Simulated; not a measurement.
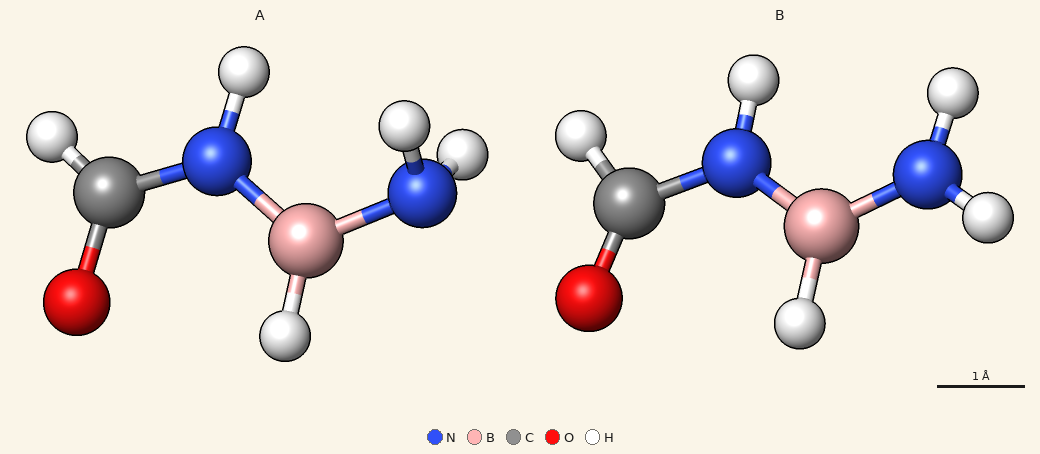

Two geometries of CH₅BN₂O (coarse preliminary run), drawn at one scale. One is the start of a relaxation, the other its converged end. Style: ball-and-stick. Shown at a tilt.

These are results of an electronic-structure code, RKS PBE-D4/def2-SVP, not measurements. Set-up: force threshold 0.03 eV/Å; at most 200 steps.

Q: Which of the two is the end point?

A: Structure B is the relaxed one. The start comes from a force field. The largest move after the best rigid fit is that of an H atom, 1.31 Å. By element the largest moves are H 1.31 Å, N 0.28 Å, B 0.18 Å, O 0.15 Å, C 0.13 Å. Some distances before and after: C–H 1.014 → 1.131 Å, C–O 1.330 → 1.215 Å, B–N 1.514 → 1.407 Å, B–H 1.135 → 1.210 Å. Bond angles that change, for instance: B–N–H 106.1° → 121.5°, N–C–H 125.0° → 111.5°, B–N–H 112.1° → 125.3°. Over 16 geometry steps the energy falls by 205.8 kJ/mol. Largest force component: 9 eV/Å at the start, 0.013 eV/Å at the end. Cost: 51 s on 2 threads of Arm Neoverse N1 (shared host).
